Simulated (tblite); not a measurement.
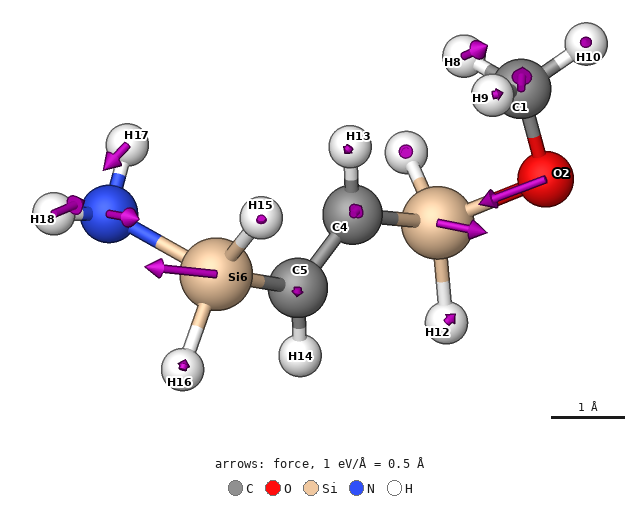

Starting geometry of C3H11NOSi2 with the computed forces as purple arrows. Style: ball-and-stick. Shown at a tilt.

All numbers below come from GFN2-xTB geometry optimisation, gas phase in tblite 0.8.0. 

Question: What follows when this structure is relaxed?

Answer: It isn't relaxed: the largest force vector, on a Si atom, is 2.16 eV/Å. The final displacements have little in common with the starting forces (cosine between the two patterns 0.13). An H atom moves most after the best rigid fit: 1.69 Å. Largest moves by element: H 1.69 Å, C 0.60 Å, N 0.59 Å, O 0.31 Å, Si 0.26 Å. Among the contacts that change: O–Si 1.727 → 1.628 Å, N–Si 1.802 → 1.725 Å, C–Si 1.834 → 1.881 Å, H–N 1.044 → 1.007 Å. Among the angles between lasting bonds that change: C–O–Si 104.3° → 128.8°, O–Si–H 112.1° → 98.3°, Si–N–H 109.1° → 119.0°. Among other motions, groups turn about C–Si by about 80°, C–Si by about 75°, C–O by about 45°. Over 198 geometry steps the energy falls by 0.849 eV.

The GFN2-xTB geometry optimisation behind this (18 atoms in its input) took 2.5 s of wall time on one thread of Intel Xeon Platinum 8259CL, with a peak memory of 0.18 GiB. The host was shared with other jobs, which can slow a run.
